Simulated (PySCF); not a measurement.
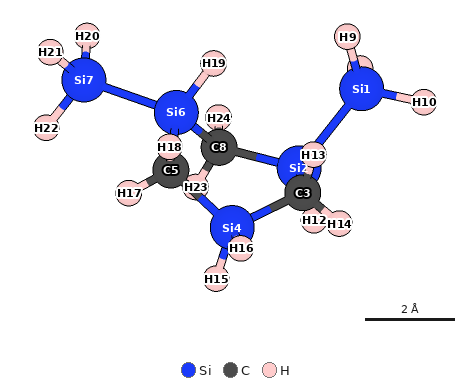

**Figure 1.** The structure as given in the input (ball-and-stick view, seen at a tilt; atoms are numbered from 1 in the order of the input). Bond lengths as drawn: C–H 1.09 Å, C–Si 1.90 to 1.91 Å, H–Si 1.47 to 1.48 Å and Si–Si 2.31 Å.

## Single-point calculation, with input and output: C₃H₁₆Si₅

The run: single-point calculation of C₃H₁₆Si₅. Method and program: PBE0/def2-SVP single-point energy, IEF-PCM benzene (PySCF 2.14.0).

The geometry comes from this level: GFN2-xTB.

**Log**
```
coarse grid: 21304 points
cycle   1  E = -1569.8725800965  dE =  1.435e-01  |g| = 5.080e-01  |ddm| = 4.575e+00
cycle   2  E = -1569.8377297016  dE =  3.485e-02  |g| = 6.065e-01  |ddm| = 1.118e+00
cycle   3  E = -1569.9405504137  dE = -1.028e-01  |g| = 4.986e-02  |ddm| = 6.704e-01
cycle   4  E = -1569.9412988348  dE = -7.484e-04  |g| = 1.798e-02  |ddm| = 9.934e-02
cycle   5  E = -1569.9414042952  dE = -1.055e-04  |g| = 2.792e-03  |ddm| = 2.969e-02
cycle   6  E = -1569.9414063732  dE = -2.078e-06  |g| = 1.359e-03  |ddm| = 4.988e-03
final grid: 179208 points
cycle   7  E = -1570.1365861148  dE = -1.935e-05  |g| = 7.274e-03  |ddm| = 3.059e-02
cycle   8  E = -1570.1365754102  dE =  1.070e-05  |g| = 9.574e-03  |ddm| = 1.688e-02
cycle   9  E = -1570.1366007126  dE = -2.530e-05  |g| = 2.747e-04  |ddm| = 9.916e-03
cycle  10  E = -1570.1366007371  dE = -2.451e-08  |g| = 7.580e-05  |ddm| = 5.292e-04
cycle  11  E = -1570.1366007390  dE = -1.907e-09  |g| = 1.701e-05  |ddm| = 1.518e-04
cycle  12  E = -1570.1366007391  dE = -1.000e-10  |g| = 3.814e-06  |ddm| = 3.150e-05
```

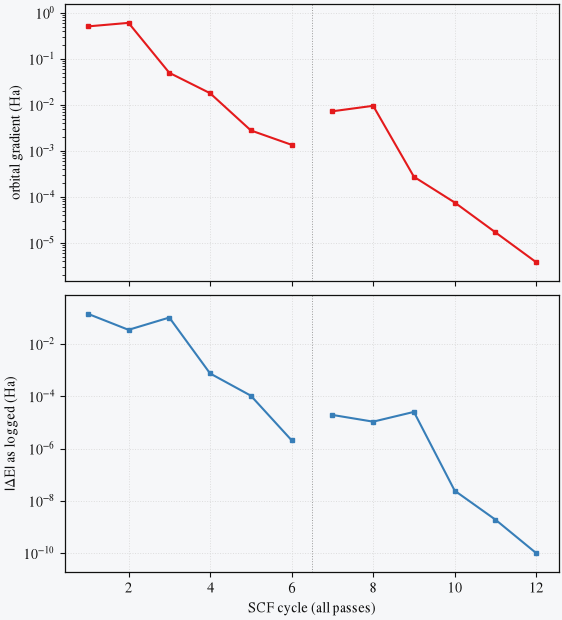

**Figure 2.** Convergence of the self-consistent field: orbital gradient and size of the energy change against the SCF cycle. The dotted line marks the change from a coarse to the final integration grid. The first 6 cycles use a coarse grid, the final grid takes over at cycle 7, and the field converges after 12 cycles in all.

```
converged SCF energy = -1570.1366007391
```

This output came from the following input.

**Input**
```
{"job": {"xc": "PBE0", "basis": "def2-SVP", "solvent": "benzene", "kind": "sp"}, "charge": 0, "multiplicity": 1}
Si    -2.721384     1.795544     1.191374
Si    -1.775329    -0.225920     0.580129
C     -1.724848    -0.419626    -1.320887
Si    -0.306484    -1.498878    -1.971576
C      1.345767    -0.672030    -1.513648
Si     1.355411     0.351517     0.102345
Si     3.441190     0.341176     1.105678
C      0.011526    -0.369242     1.248944
H     -1.986321     2.956082     0.674469
H     -4.099531     1.953592     0.713877
H     -2.779683     1.977625     2.645931
H     -2.523393    -1.393035     1.105127
H     -1.640656     0.569463    -1.772650
H     -2.675381    -0.824282    -1.664742
H     -0.381099    -2.835693    -1.363532
H     -0.405874    -1.652511    -3.432657
H      2.109712    -1.447424    -1.454495
H      1.656839    -0.020911    -2.329910
H      0.914744     1.723362    -0.250315
H      3.468863     1.115912     2.350586
H      4.492235     0.907007     0.253362
H      3.900783    -1.006949     1.461449
H      0.241686    -1.420691     1.424939
H      0.069492     0.115675     2.223756
```

The first line tells a small driver script what to run in PySCF; the rest is the geometry in Å.

Run as:
```bash
OMP_NUM_THREADS=1 python <driver script> task.json out
```

**Summary**

| quantity | value |
| --- | --- |
| outcome | converged |
| total energy | −1570.136601 hartree |
| HOMO | −7.59 eV |
| LUMO | 0.08 eV |
| dipole moment | 0.75 D |
| hardware | 1 CPU thread, shared host |
| wall time | 35 s |
| peak memory | 0.99 GiB |

Hardware: one thread of Arm Neoverse N1. The machine was shared with other jobs.
